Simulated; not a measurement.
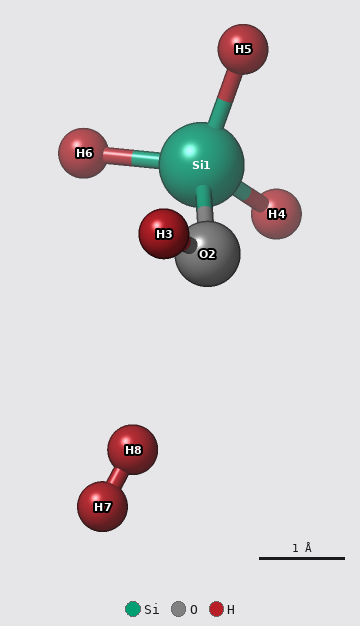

*The input geometry (ball-and-stick view, seen at an oblique angle; atoms are numbered from 1 in the order of the input).*

Run report: SiH6O, nudged elastic band

SiH6O, computed with RKS PBE0/def2-SVP.

It belongs to a series of runs on one base structure; here: band between the two ends. Figures and captions count atoms from 1; the log counts them from 0 in places.

### The input
```yaml
crystal:
  periodic: [false, false, false]
  atoms:
    - { symbol: Si, position_ang: [-0.339049, 0.491604, -0.184282] }
    - { symbol: O, position_ang: [0.078127, -0.037968, 1.343257] }
    - { symbol: H, position_ang: [-0.643412, -0.298822, 1.923435] }
    - { symbol: H, position_ang: [0.936553, 0.84343, -0.862547] }
    - { symbol: H, position_ang: [-1.225215, 1.696064, -0.125079] }
    - { symbol: H, position_ang: [-1.053577, -0.566195, -0.965654] }
    - { symbol: H, position_ang: [1.633693, -2.789162, 2.01171] }
    - { symbol: H, position_ang: [1.343281, -2.10835, 1.82706] }
basis:
  gaussian: { orbitals: def2-SVP }
hamiltonian:
  xc: pbe0
neb:
  order_check: false
  images: 5
  f_tol: 0.05
  max_iterations: 60
  final_atoms:
    - { symbol: Si, position_ang: [0.35645439, 0.10444996, -0.40891999] }
    - { symbol: O, position_ang: [-0.467763, -0.70919491, 2.39205465] }
    - { symbol: H, position_ang: [-1.00657139, -1.46238813, 2.12512348] }
    - { symbol: H, position_ang: [0.77972033, 0.46284373, -1.80018053] }
    - { symbol: H, position_ang: [0.25277147, 1.35409054, 0.39189916] }
    - { symbol: H, position_ang: [-0.95740121, -0.59671408, -0.50287622] }
    - { symbol: H, position_ang: [1.39408906, -0.8132397, 0.149986] }
    - { symbol: H, position_ang: [0.37910136, -1.1092464, 2.62081345] }
  initial_path:
    images:
      - { positions_ang: [[-0.339049, 0.491604, -0.184282], [0.078127, -0.037968, 1.343257], [-0.643412, -0.298822, 1.923435], [0.936553, 0.84343, -0.862547], [-1.225215, 1.696064, -0.125079], [-1.053577, -0.566195, -0.965654], [1.633693, -2.789162, 2.01171], [1.343281, -2.10835, 1.82706]] }
      - { positions_ang: [[-0.23865779, 0.34929964, -0.10685077], [0.07414612, -0.07901969, 1.58308048], [-0.7021657, -0.365728, 2.08569288], [1.06169265, 0.61264795, -0.74233568], [-1.07372526, 1.55948027, -0.17241998], [-0.94512584, -0.73780956, -0.82198147], [1.400033, -2.31322346, 1.47355927], [1.15420382, -1.79504615, 1.66915528]] }
      - { positions_ang: [[-0.13826657, 0.20699528, -0.02941954], [0.07016525, -0.12007138, 1.82290396], [-0.76091939, -0.43263399, 2.24795075], [1.18683229, 0.38186589, -0.62212436], [-0.92223553, 1.42289654, -0.21976096], [-0.83667468, -0.90942411, -0.67830895], [1.166373, -1.83728491, 0.93540853], [0.96512664, -1.48174231, 1.51125057]] }
      - { positions_ang: [[-0.03787536, 0.06469092, 0.04801168], [0.06618437, -0.16112307, 2.06272745], [-0.81967309, -0.49953999, 2.41020863], [1.31197194, 0.15108384, -0.50191305], [-0.77074579, 1.28631281, -0.26710194], [-0.72822353, -1.08103867, -0.53463642], [0.93271299, -1.36134637, 0.3972578], [0.77604946, -1.16843846, 1.35334585]] }
      - { positions_ang: [[0.09356789, 0.07794393, -0.10429887], [-0.11179809, -0.34381369, 2.17250318], [-0.88197252, -0.82048937, 2.31518025], [1.13455473, 0.2550038, -0.93466888], [-0.42957337, 1.30890538, -0.04743491], [-0.80461609, -0.91959714, -0.52404969], [1.08650502, -1.17864415, 0.31483386], [0.64373342, -1.14870778, 1.77583505]] }
      - { positions_ang: [[0.22501114, 0.09119695, -0.25660943], [-0.28978055, -0.5265043, 2.28227891], [-0.94427196, -1.14143875, 2.22015187], [0.95713753, 0.35892376, -1.3674247], [-0.08840095, 1.33149796, 0.17223213], [-0.88100865, -0.75815561, -0.51346296], [1.24029704, -0.99594192, 0.23240993], [0.51141739, -1.12897709, 2.19832425]] }
      - { positions_ang: [[0.35645439, 0.10444996, -0.40891999], [-0.467763, -0.70919491, 2.39205465], [-1.00657139, -1.46238813, 2.12512348], [0.77972033, 0.46284373, -1.80018053], [0.25277147, 1.35409054, 0.39189916], [-0.95740121, -0.59671408, -0.50287622], [1.39408906, -0.8132397, 0.149986], [0.37910136, -1.1092464, 2.62081345]] }
```

Machine: 1 thread of Arm Neoverse V1, 24 GiB of memory available, shared host.

Launched with:
```bash
dft run input.yaml --threads 1 --pin off --max-ram 2048MiB --backend cpu --events-out ev --progress --plain --runs-dir out
```

### What the program printed
```
Engine: dft, aarch64-unknown-linux-gnu
Functional definition: PBE0
  parameter a = 0.25
  parameter kappa = 0.804
  parameter beta = 0.06672455060314922
  exchange = (1 - a)*pbe_x(kappa = kappa, mu = beta*pi^2/3) + a*exact_x
  correlation = pbe_c(beta = beta)
640 factors; integrals over basis functions are off by at most 3.1e-4 eV
mean field evaluation 1: about -10009.1739 eV, gradient 4.3e1 eV
mean field evaluation 2: about -10003.4536 eV, gradient 7.0e1 eV
mean field evaluation 4: about -10012.4238 eV, gradient 5.6e-1 eV
mean field evaluation 8: about -10012.4222 eV, gradient 2.4e-3 eV
mean field -10012.42224490 eV, -367.9497308364 hartree, gradient 6.9e-5 eV, S^2 0.000000; 0 other end points of the search recorded, 0 dependent functions left out
the calculation of the forces begins
reference -10012.42227028 eV, -367.9497317694 hartree; 14, 14 occupied and 48, 48 virtual orbitals, 640 factors
643 factors; integrals over basis functions are off by at most 1.3e-3 eV
mean field evaluation 16: about -10012.0369 eV, gradient 5.1e-1 eV
mean field -10012.03671498 eV, -367.9355628733 hartree, gradient 4.3e-5 eV, S^2 0.000000; 0 other end points of the search recorded, 0 dependent functions left out
[... from here on the field's lines of each further geometry are left out, up to the last ...]
NEB iter   1: max|band force component| = 8.087e0 eV/Å  barrier→ = 3.2763 eV  barrier← = 2.8908 eV  Δτ_max = 0.2000 Å  (145 SCF iters)
NEB iter   2: max|band force component| = 2.399e0 eV/Å  barrier→ = 1.8887 eV  barrier← = 1.5032 eV  Δτ_max = 0.1976 Å  (122 SCF iters)
NEB iter   3: max|band force component| = 2.175e0 eV/Å  barrier→ = 1.5357 eV  barrier← = 1.1502 eV  Δτ_max = 0.1866 Å  (122 SCF iters)
NEB iter   4: max|band force component| = 5.594e-1 eV/Å  barrier→ = 1.3452 eV  barrier← = 0.9597 eV  Δτ_max = 0.1043 Å  (115 SCF iters)
NEB iter   5: max|band force component| = 6.443e-1 eV/Å  barrier→ = 1.3035 eV  barrier← = 0.9180 eV  CI = image 4  Δτ_max = 0.2000 Å  (110 SCF iters)
NEB iter   6: max|band force component| = 1.409e0 eV/Å  barrier→ = 1.6108 eV  barrier← = 1.2253 eV  CI = image 4  Δτ_max = 0.1002 Å  (115 SCF iters)
NEB iter   7: max|band force component| = 1.339e0 eV/Å  barrier→ = 1.8476 eV  barrier← = 1.4621 eV  CI = image 4  Δτ_max = 0.2000 Å  (111 SCF iters)
NEB iter   8: max|band force component| = 2.577e0 eV/Å  barrier→ = 2.3676 eV  barrier← = 1.9821 eV  CI = image 4  Δτ_max = 0.0994 Å  (124 SCF iters)
NEB iter   9: max|band force component| = 1.945e0 eV/Å  barrier→ = 2.2578 eV  barrier← = 1.8723 eV  CI = image 4  Δτ_max = 0.1018 Å  (111 SCF iters)
NEB iter  10: max|band force component| = 7.696e-1 eV/Å  barrier→ = 2.0926 eV  barrier← = 1.7071 eV  CI = image 4  Δτ_max = 0.1113 Å  (108 SCF iters)
NEB iter  11: max|band force component| = 3.868e-1 eV/Å  barrier→ = 2.0520 eV  barrier← = 1.6665 eV  CI = image 4  Δτ_max = 0.0882 Å  (113 SCF iters)
NEB iter  12: max|band force component| = 3.651e-1 eV/Å  barrier→ = 2.0364 eV  barrier← = 1.6508 eV  CI = image 4  Δτ_max = 0.0896 Å  (105 SCF iters)
NEB iter  13: max|band force component| = 3.592e-1 eV/Å  barrier→ = 2.0288 eV  barrier← = 1.6433 eV  CI = image 4  Δτ_max = 0.0445 Å  (102 SCF iters)
NEB iter  14: max|band force component| = 3.414e-1 eV/Å  barrier→ = 2.0202 eV  barrier← = 1.6347 eV  CI = image 4  Δτ_max = 0.0890 Å  (104 SCF iters)
NEB iter  15: max|band force component| = 2.242e-1 eV/Å  barrier→ = 2.0098 eV  barrier← = 1.6242 eV  CI = image 4  Δτ_max = 0.0899 Å  (103 SCF iters)
NEB iter  16: max|band force component| = 1.540e-1 eV/Å  barrier→ = 1.9995 eV  barrier← = 1.6140 eV  CI = image 4  Δτ_max = 0.0881 Å  (109 SCF iters)
NEB iter  17: max|band force component| = 1.052e-1 eV/Å  barrier→ = 1.9973 eV  barrier← = 1.6118 eV  CI = image 4  Δτ_max = 0.0640 Å  (106 SCF iters)
NEB iter  18: max|band force component| = 7.358e-2 eV/Å  barrier→ = 1.9971 eV  barrier← = 1.6116 eV  CI = image 4  Δτ_max = 0.0845 Å  (106 SCF iters)
NEB iter  19: max|band force component| = 6.690e-2 eV/Å  barrier→ = 1.9968 eV  barrier← = 1.6113 eV  CI = image 4  Δτ_max = 0.0292 Å  (103 SCF iters)
the calculation of the forces begins
reference -10011.88225401 eV, -367.9298865374 hartree; 14, 14 occupied and 48, 48 virtual orbitals, 642 factors
643 factors; integrals over basis functions are off by at most 1.2e-3 eV
mean field -10010.42547802 eV, -367.8763510070 hartree, gradient 1.7e-5 eV, S^2 0.000000; 1 other end points of the search recorded, 0 dependent functions left out
the calculation of the forces begins
reference -10010.42550134 eV, -367.8763518643 hartree; 14, 14 occupied and 48, 48 virtual orbitals, 643 factors
NEB iter  20: max|band force component| = 3.949e-2 eV/Å  barrier→ = 1.9968 eV  barrier← = 1.6112 eV  CI = image 4  Δτ_max = 0.0000 Å  (207 SCF iters)
```

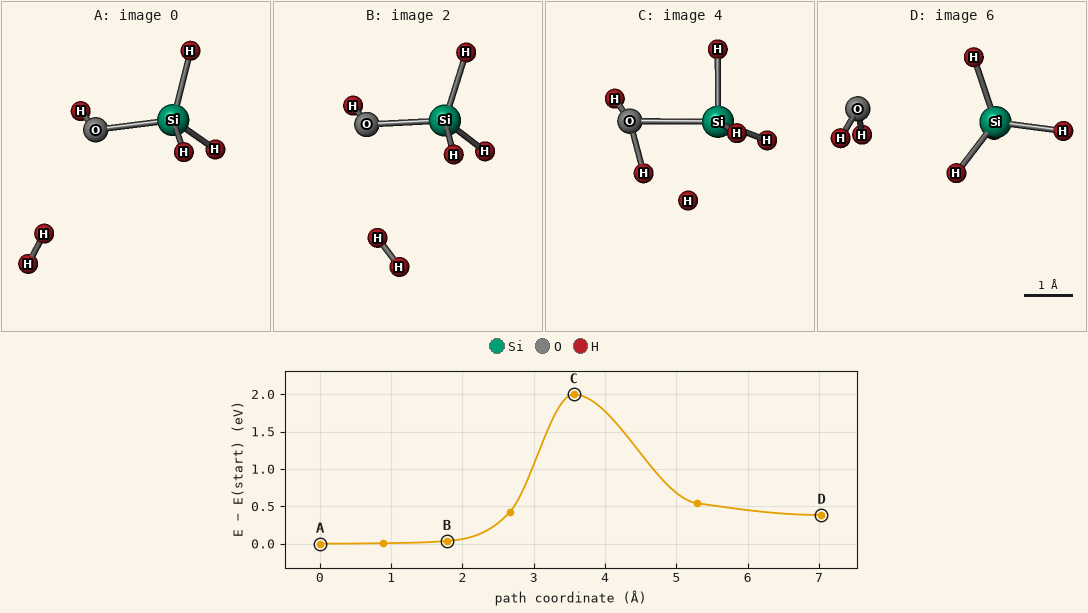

*Images of the last band (counted from 0; ball-and-stick, seen at a tilt) above the energy along the path; the line is a cubic interpolation that uses the forces.*

The highest image is number 4, 1.997 eV above the start and 1.611 eV above the end (the climbing image); the end lies 0.386 eV above the start. The path is 7.03 Å long. The band converged in 20 iterations.

```
Total energy: -10010.42550134 eV, -367.8763518643 hartree
Atom 0 at     0.066973    -0.082160     0.015048 Å, force     0.028832     0.003977    -0.028910 eV/Å
Atom 1 at     0.113288    -0.284286     1.892017 Å, force    -0.029511    -0.022075     0.026849 eV/Å
Atom 2 at    -0.714096    -0.311231     2.398922 Å, force     0.003836     0.010696     0.003597 eV/Å
Atom 3 at     1.271719     0.479450    -0.660813 Å, force    -0.005766     0.011508    -0.007853 eV/Å
Atom 4 at    -0.823885     1.130515     0.206148 Å, force     0.000869    -0.009125    -0.001501 eV/Å
Atom 5 at    -0.782020    -0.966844    -0.841430 Å, force    -0.003220     0.004456     0.004280 eV/Å
Atom 6 at     0.989312    -1.517990     0.461767 Å, force    -0.025598    -0.003437     0.015272 eV/Å
Atom 7 at     0.609109    -1.216852     1.496240 Å, force     0.030558     0.004000    -0.011735 eV/Å
Dipole moment:    -0.271558    -0.104182     0.415987 e Å
this run last wrote the band of iteration 20 to [file]
```

### The last band as extended XYZ (Å, eV, eV/Å)
```
8
Properties=species:S:1:pos:R:3:forces:R:3 image=0 energy=-10012.42224
Si   -0.3390    0.4916   -0.1843    0.0076   0.0003  -0.0056
O     0.0781   -0.0380    1.3433   -0.0190  -0.0045   0.0084
H    -0.6434   -0.2988    1.9234    0.0139   0.0026  -0.0031
H     0.9366    0.8434   -0.8625    0.0015  -0.0001  -0.0008
H    -1.2252    1.6961   -0.1251   -0.0029   0.0007   0.0005
H    -1.0536   -0.5662   -0.9657   -0.0022   0.0014   0.0004
H     1.6337   -2.7892    2.0117   -0.0036   0.0107  -0.0029
H     1.3433   -2.1084    1.8271    0.0046  -0.0110   0.0032
8
Properties=species:S:1:pos:R:3:forces:R:3 image=1 energy=-10012.41589
Si   -0.2872    0.4024   -0.0657   -0.0060   0.0020  -0.0042
O    -0.0466    0.0969    1.5579    0.0033  -0.0011   0.0034
H    -0.8235   -0.1185    2.0819    0.0027  -0.0024  -0.0049
H     1.0599    0.6601   -0.6402   -0.0027   0.0036  -0.0031
H    -1.1612    1.5984   -0.2776   -0.0006   0.0041   0.0015
H    -0.9259   -0.7593   -0.7605   -0.0006   0.0021  -0.0032
H     1.6320   -2.6584    1.4771    0.0021  -0.0053   0.0079
H     1.2829   -1.9910    1.5949    0.0017  -0.0030   0.0027
8
Properties=species:S:1:pos:R:3:forces:R:3 image=2 energy=-10012.38668
Si   -0.2240    0.2926    0.0753   -0.0135   0.0202  -0.0012
O    -0.1035    0.1203    1.7327   -0.0080   0.0157  -0.0094
H    -0.9161   -0.0670    2.2110   -0.0054   0.0029  -0.0056
H     1.1570    0.5285   -0.4232   -0.0097   0.0152   0.0048
H    -1.0943    1.4558   -0.2800   -0.0117   0.0187  -0.0162
H    -0.7966   -0.9257   -0.5795   -0.0119   0.0136   0.0076
H     1.5045   -2.3327    0.8668    0.0323  -0.0535   0.0189
H     1.2034   -1.8412    1.3649    0.0280  -0.0329   0.0012
8
Properties=species:S:1:pos:R:3:forces:R:3 image=3 energy=-10011.99287
Si   -0.1073    0.1075    0.1155   -0.2093   0.2837   0.1474
O    -0.0094   -0.0424    1.7992   -0.1377   0.2246  -0.1321
H    -0.8306   -0.1285    2.2922   -0.0834   0.1411  -0.0947
H     1.2291    0.4137   -0.4786   -0.0808  -0.0291   0.2474
H    -0.9987    1.2743   -0.0763   -0.1897   0.2456  -0.2330
H    -0.7021   -1.0409   -0.6485    0.0213   0.0367   0.2379
H     1.2076   -1.8199    0.6490    0.2469  -0.4125   0.1303
H     0.9416   -1.5333    1.3153    0.4328  -0.4901  -0.3033
8
Properties=species:S:1:pos:R:3:forces:R:3 image=4 energy=-10010.42548
Si    0.0670   -0.0822    0.0150    0.0288   0.0040  -0.0289
O     0.1133   -0.2843    1.8920   -0.0295  -0.0221   0.0268
H    -0.7141   -0.3112    2.3989    0.0038   0.0107   0.0036
H     1.2717    0.4794   -0.6608   -0.0058   0.0115  -0.0079
H    -0.8239    1.1305    0.2061    0.0009  -0.0091  -0.0015
H    -0.7820   -0.9668   -0.8414   -0.0032   0.0045   0.0043
H     0.9893   -1.5180    0.4618   -0.0256  -0.0034   0.0153
H     0.6091   -1.2169    1.4962    0.0306   0.0040  -0.0117
8
Properties=species:S:1:pos:R:3:forces:R:3 image=5 energy=-10011.88223
Si    0.2366   -0.0453   -0.4877    0.0443  -0.0185  -0.0580
O     0.0174   -0.5586    2.7303   -0.0259  -0.0513   0.0614
H    -0.9230   -0.7110    2.5909   -0.0212  -0.0218   0.0396
H     1.1601    0.6305   -1.4414   -0.0273   0.0161  -0.1094
H    -0.3965    0.9652    0.4014    0.0542  -0.0220   0.0184
H    -0.8326   -0.7859   -1.2218   -0.0128   0.0241  -0.0564
H     1.0359   -1.0665    0.2565   -0.0017   0.0530  -0.0001
H     0.4326   -1.1977    2.1398   -0.0096   0.0204   0.1045
8
Properties=species:S:1:pos:R:3:forces:R:3 image=6 energy=-10012.03672
Si    0.3565    0.1045   -0.4089   -0.0108  -0.0011  -0.0024
O    -0.4678   -0.7092    2.3921    0.0230  -0.0221   0.0057
H    -1.0066   -1.4624    2.1251    0.0042   0.0074   0.0011
H     0.7797    0.4628   -1.8002    0.0026   0.0000   0.0013
H     0.2528    1.3541    0.3919    0.0030   0.0003   0.0008
H    -0.9574   -0.5967   -0.5029    0.0015   0.0008  -0.0029
H     1.3941   -0.8132    0.1500    0.0015  -0.0001   0.0009
H     0.3791   -1.1092    2.6208   -0.0250   0.0148  -0.0045
```

### Key numbers

- outcome: converged
- highest image above the start: 1.997 eV
- highest image above the end: 1.611 eV
- wall time: 2.3 min
- peak memory: 0.11 GiB

Whether the highest image is a saddle point, and of what order, was not checked.
